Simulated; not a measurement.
A series of calculations on CH8BP

## 1. Relaxation

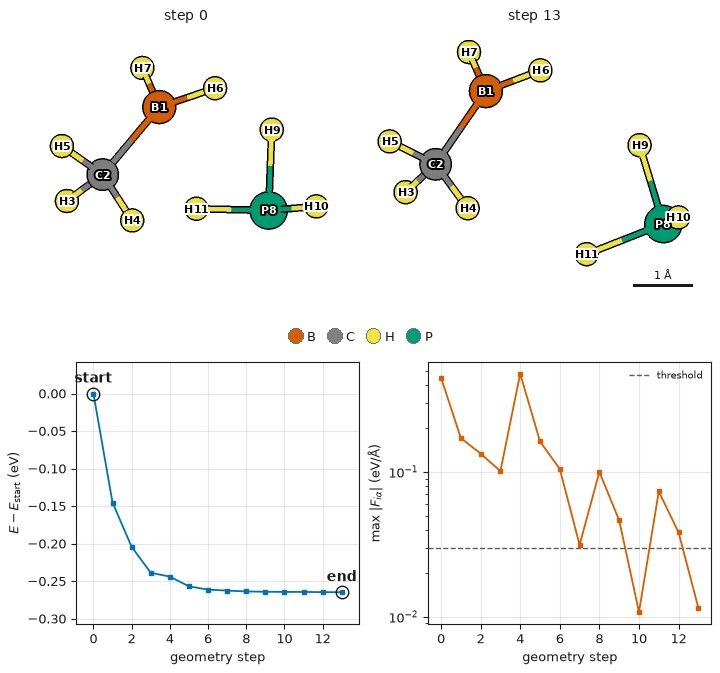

First and last geometry of a relaxation of CH8BP, with the history of the run. The picture is a ball-and-stick view, seen at a tilt.

The run was meant to prepare an end point of a later path (reaction) calculation, from a guessed geometry; whether the relaxed structure still is that end point isn't judged here.

Level of theory: RHF/cc-pVDZ. Set-up: no spin polarisation; force threshold 0.03 eV/Å; at most 50 steps.

Question: What do the curves and the structures tell?

Answer: It converged. H11 moves most after the best rigid fit: 1.47 Å. Largest moves by element: H 1.47 Å, P 0.96 Å, B 0.58 Å, C 0.41 Å. Some distances before and after: B1–C2 1.589 → 1.571 Å. The energy falls by 0.265 eV in 13 geometry steps. The largest force component goes from 0.45 to 0.012 eV/Å. The forces were under the threshold at step 10 (counted from 0), but the run went on from there.

Limits of the set-up: Hartree-Fock leaves out electron correlation.

## 2. Relaxation

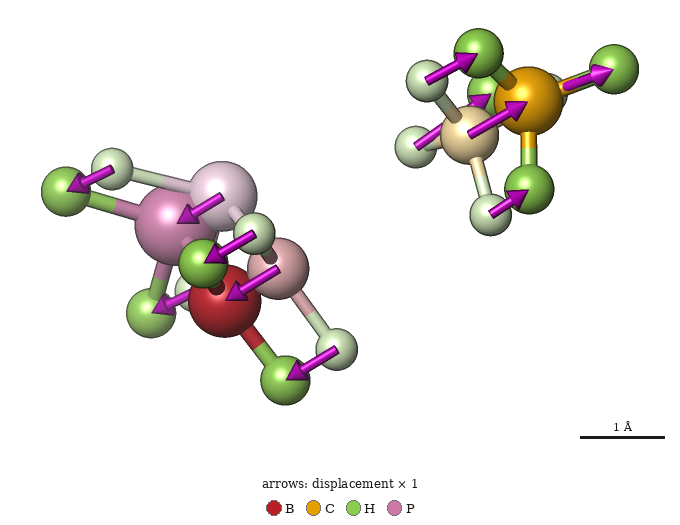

A relaxation of CH8BP. The starting structure is drawn faded, the final one solid; purple arrows show the displacements, at their true length. The two geometries are superimposed by the best rigid fit.

The picture is a ball-and-stick view, seen at a tilt.

The run was meant to prepare an end point of a later path (reaction) calculation, from a guessed geometry; whether the relaxed structure still is that end point isn't judged here.

Method: RHF/cc-pVDZ.

Input file:
```yaml
crystal:
  periodic: [false, false, false]
  atoms:
    - { symbol: B, position_ang: [0.205345, -0.750232, -0.123727] }
    - { symbol: C, position_ang: [-0.199921, 0.215392, 2.490731] }
    - { symbol: H, position_ang: [-0.776312, 0.314314, 3.414457] }
    - { symbol: H, position_ang: [0.860877, 0.168679, 2.737353] }
    - { symbol: H, position_ang: [-0.400801, 1.075993, 1.854838] }
    - { symbol: H, position_ang: [1.305408, -0.317654, 0.065362] }
    - { symbol: H, position_ang: [-0.664122, -0.030394, -0.519447] }
    - { symbol: P, position_ang: [-0.170356, -2.601082, 0.195352] }
    - { symbol: H, position_ang: [-0.993755, -2.876317, -0.920754] }
    - { symbol: H, position_ang: [1.020821, -3.197163, -0.282029] }
    - { symbol: H, position_ang: [-0.505685, -0.720235, 2.002564] }
basis:
  gaussian: { orbitals: cc-pVDZ }
hamiltonian:
  xc: hf
relax:
  f_tol: 0.03
  max_steps: 50
```

Launched with:
```bash
dft run input.yaml --threads 1 --pin off --max-ram 2048MiB --backend cpu --events-out ev --progress --plain --runs-dir out
```

Question: Describe the change and its energy.

Answer: After 11 geometry steps the energy has fallen by 26.1 kJ/mol. Largest force component: 0.49 eV/Å at the start, 0.015 eV/Å at the end. The largest move after the best rigid fit is that of H11, 1.12 Å. By element the largest moves are H 1.12 Å, C 0.83 Å, B 0.76 Å, P 0.66 Å. Among the contacts that change: B1–P8 1.915 → 1.907 Å, C2–H11 1.099 → 1.091 Å. Bond angles that change, for instance: B1–P8–H9 99.8° → 102.5°.

Limits of the set-up: the start holds two separate molecules, 2.2 Å apart at their closest, whose relative position is a soft coordinate and is computed without a dispersion correction; Hartree-Fock leaves out electron correlation.

## 3. Path

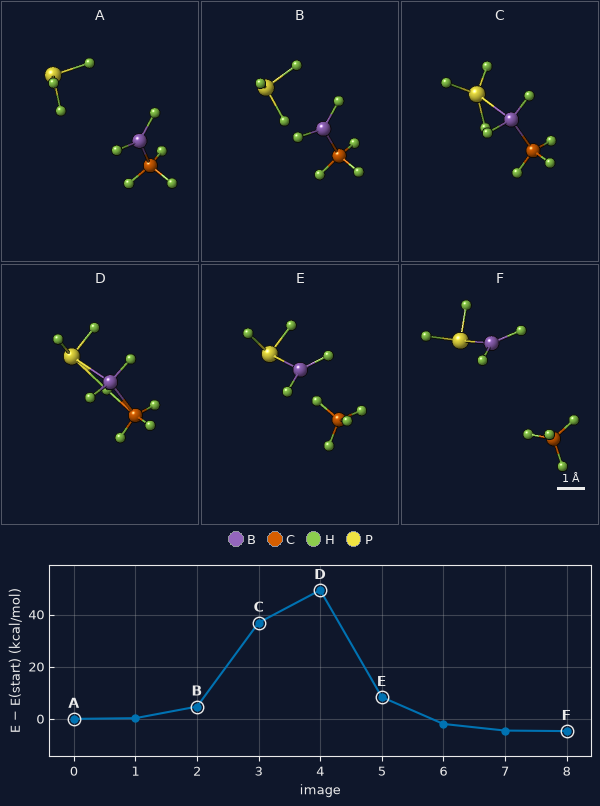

NEB run on CH$_{8}$BP, made up at the start of CH5B and PH3. Images are numbered from 0 (start) to 8 (end). Frames A to F are images 0, 2, 3, 4, 5, 8. A ball-and-stick model, seen from a free direction.

Method: RHF/cc-pVDZ. Set-up: 7 movable images; climbing image; force threshold 0.03 eV/Å; iteration limit 60; starting path through a guess of the saddle point.

Q: Describe the mechanism and the energy profile.

A: Forward barrier 49.4 kcal/mol, backward barrier 54.0 kcal/mol, with image 4 at the top; the reaction energy is −4.7 kcal/mol. Breaking: B–C (1.57 → 4.40 Å), H–P (1.42 → 4.29 Å). Forming: B–P (4.60 → 1.91 Å), C–H (4.15 → 1.09 Å). The band is converged. At the top, the vibrational analysis gives one imaginary mode (1442i cm⁻¹), as a transition state must have.

Limits of the set-up: the start holds two separate molecules, 3.8 Å apart at their closest, whose relative position is a soft coordinate and is computed without a dispersion correction; Hartree-Fock leaves out electron correlation.

Cost: 4 timed runs behind this took 18 s to 3.1 min of wall time each, on one thread of Arm Neoverse V2. The hosts were shared, and the program was a development build.
